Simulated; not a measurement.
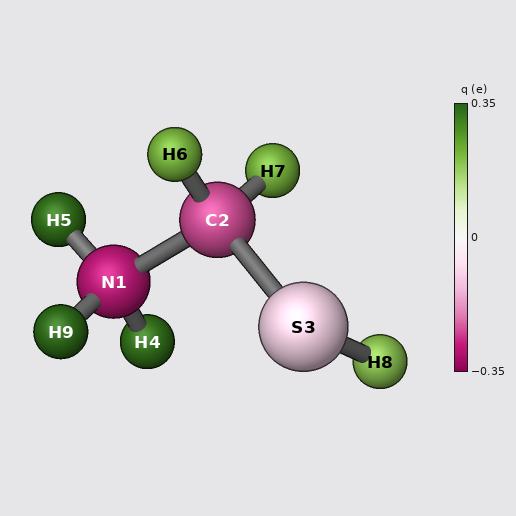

Atoms are coloured by their Mulliken charges. State: charge +1, singlet. The computed structure is the end point of a PBE0-D4/def2-TZVP optimisation. No frequency run is at hand to confirm it as a minimum. Method: RKS PBE0-D4/def2-TZVP.

List the Mulliken charges.

```
atom  value (e)
  N1      −0.28
  C2      −0.24
  S3      −0.08
  H4       0.32
  H5       0.33
  H6       0.21
  H7       0.22
  H8       0.19
  H9       0.33
```

Mulliken values depend strongly on the basis set and can even reverse the polarity of a bond.

The PBE0-D4/def2-TZVP run behind this (9 atoms in its input) needed 22 s of wall time on 2 threads of Arm Neoverse N1. The host was shared, so the time is rough. The program was a development build.
